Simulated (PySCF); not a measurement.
**Run report: C₃H₈O₃S, NMR shielding calculation**

The run: NMR shielding calculation of C₃H₈O₃S (2-propanesulfonic acid), SMILES CC(C)S(=O)(=O)O. Method and program: GIAO PBE0/Sadlej pVTZ NMR shielding, non-relativistic, gas phase (PySCF 2.14.0).

The geometry comes from this level: GFN2-xTB. It belongs to a series of runs on one base structure; here: PBE0/Sadlej pVTZ; grid level 3; aux def2-universal-jkfit. Figures and captions count atoms from 1; the log counts them from 0 in places.

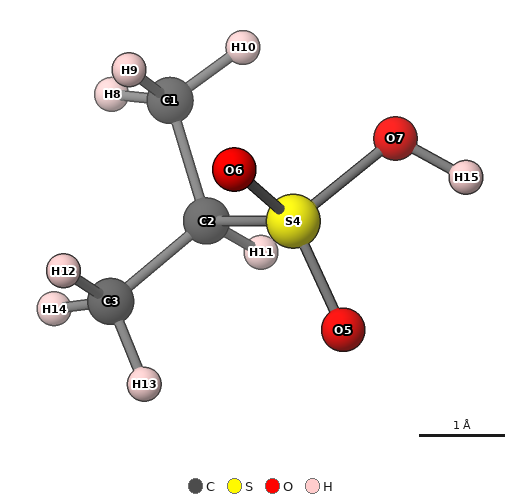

The structure (ball-and-stick view, seen at a tilt; atoms are numbered from 1 in the order of the input).

Input file:
```
{"job": {"kind": "nmr", "xc": "PBE0", "basis": "Sadlej pVTZ", "pop": true, "grid": 3, "scf": {"aux": "def2-universal-jkfit"}}, "charge": 0, "multiplicity": 1}
C      0.425101     1.460635    -0.246290
C      0.395804     0.079089     0.361867
C      1.439553    -0.866344    -0.192317
S     -1.200162    -0.652257    -0.088552
O     -1.394404    -1.909500     0.572812
O     -1.387138    -0.592120    -1.500989
O     -2.226610     0.391602     0.620273
H      1.391634     1.936353    -0.089446
H      0.236216     1.377982    -1.313999
H     -0.352592     2.081514     0.190827
H      0.402436     0.098775     1.449735
H      1.331816    -0.927327    -1.273053
H      1.293386    -1.860661     0.223227
H      2.444895    -0.523454     0.046374
H     -2.804350    -0.086296     1.217621
```

The first line tells a small driver script what to run in PySCF; the rest is the geometry in Å.

Hardware: 1 CPU thread, shared host.

Launched with:
```bash
OMP_NUM_THREADS=1 python <driver script> task.json out
```

Log:
```
final grid: 181944 points
cycle   1  E = -742.2648254571  dE =  1.691e+00  |g| = 1.197e+00  |ddm| = 2.126e+01
cycle   2  E = -741.7339216092  dE =  5.309e-01  |g| = 2.078e+00  |ddm| = 1.227e+01
cycle   3  E = -742.5212261554  dE = -7.873e-01  |g| = 2.521e-01  |ddm| = 8.770e+00
cycle   4  E = -742.5332809913  dE = -1.205e-02  |g| = 9.191e-02  |ddm| = 8.985e-01
cycle   5  E = -742.5346983228  dE = -1.417e-03  |g| = 2.966e-02  |ddm| = 2.222e-01
cycle   6  E = -742.5348934616  dE = -1.951e-04  |g| = 5.396e-03  |ddm| = 1.236e-01
cycle   7  E = -742.5348989233  dE = -5.462e-06  |g| = 2.384e-03  |ddm| = 2.218e-02
cycle   8  E = -742.5348999279  dE = -1.005e-06  |g| = 8.241e-04  |ddm| = 6.762e-03
cycle   9  E = -742.5349000575  dE = -1.296e-07  |g| = 1.916e-04  |ddm| = 2.438e-03
cycle  10  E = -742.5349000654  dE = -7.839e-09  |g| = 4.249e-05  |ddm| = 7.361e-04
cycle  11  E = -742.5349000658  dE = -4.047e-10  |g| = 1.153e-05  |ddm| = 1.797e-04
converged SCF energy = -742.5349000658

GIAO shielding tensors (ppm)
atom      isotropic    diamagn.    paramagn.     s11        s22        s33       span
  0 C      182.348     181.222       1.126    165.828    174.038    207.178     41.350
  1 C      131.456     188.041     -56.585    109.862    115.580    168.926     59.065
  2 C      183.225     192.934      -9.709    168.487    174.393    206.795     38.308
  3 S      187.221    1070.595    -883.375     58.752    170.608    332.302    273.550
  4 O      133.747     385.474    -251.727     94.358    124.862    182.020     87.662
  5 O      139.713     374.261    -234.548    110.721    127.237    181.182     70.461
  6 O      145.526     358.081    -212.555     45.344     90.187    301.047    255.703
  7 H       30.757      22.696       8.061     26.501     28.375     37.395     10.894
  8 H       30.318      25.435       4.882     26.828     29.717     34.408      7.580
  9 H       30.052      21.634       8.418     25.063     29.161     35.933     10.870
 10 H       28.348      35.699      -7.350     26.347     26.839     31.860      5.513
 11 H       30.622      27.434       3.188     27.115     29.570     35.182      8.067
 12 H       30.047      24.134       5.913     25.039     29.065     36.038     11.000
 13 H       30.798      25.685       5.113     26.705     28.302     37.387     10.683
 14 H       27.449      39.363     -11.914     22.187     23.431     36.730     14.543
```

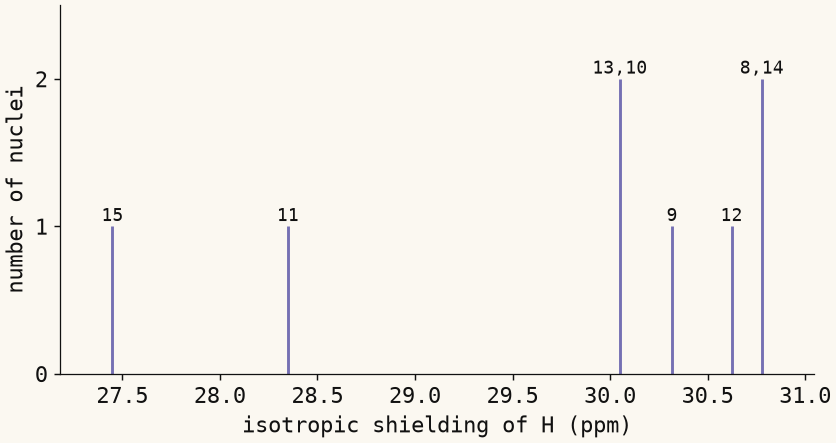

Isotropic shieldings of the hydrogen nuclei in this fixed geometry, labelled by atom number; shielding grows to the right, so chemical shift grows to the left. The least shielded is H15 (27.4 ppm), the most shielded H14 (30.8 ppm).

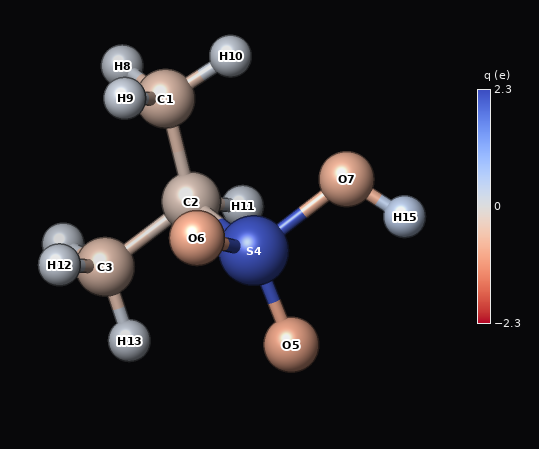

IAO charges, as the colour of each atom (ball-and-stick view, seen at a tilt; atoms are numbered from 1 in the order of the input). By element: C −0.45 to −0.27, S +2.14, O −0.89 to −0.75 and H +0.16 to +0.40 e.

Results in brief:

- outcome: converged
- total energy: −742.534900 hartree
- HOMO: −8.86 eV
- LUMO: −0.32 eV
- dipole moment: 3.66 D
- isotropic shielding, C: 131.5 to 183.2 ppm
- isotropic shielding, S: 187.2 ppm
- isotropic shielding, O: 133.7 to 145.5 ppm
- isotropic shielding, H: 27.4 to 30.8 ppm
- wall time: 84 s
- peak memory: 0.86 GiB

Notes:

Settings noted for this run: PBE0/Sadlej pVTZ; grid level 3; aux def2-universal-jkfit.

Hardware used: one thread of Intel Xeon at 2.7 GHz. The machine was shared with other jobs.
